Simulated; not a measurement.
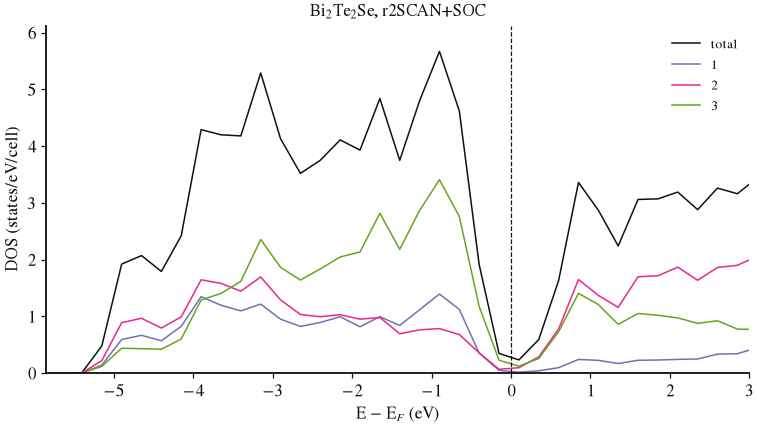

Density of states. Energies are counted from the Fermi level. The partial curves are projected on Löwdin-orthogonalised atomic shells.

Structure: Bi2Te2Se, space group R-3m, 5 atoms in the cell, a structure borrowed from another compound; a = 4.41 Å, b = 4.41 Å, c = 10.54 Å, α = 90.00°, β = 102.09°, γ = 60.00°.

Method: DFT with r2SCAN, PAW plane waves, spin-orbit coupling, 9×8×3 k mesh.

> The numbered curves are projections. Which is which? The candidates: Bi, Se, Te.

1 is Se; 2 is Bi; 3 is Te.

> Metal or insulator, going by the density of states?

There is a gap; over the k points computed it is 0.25 eV.

The structure was built from a prototype or by substitution, so it need not be a known phase. The atoms aren't at rest in this cell (largest force 0.9 eV/Å), so the relaxed material can differ.

Timing: the run behind this (5 atoms in its input) needed 6.9 min on 2 threads (processor not recorded). The program was a development build.
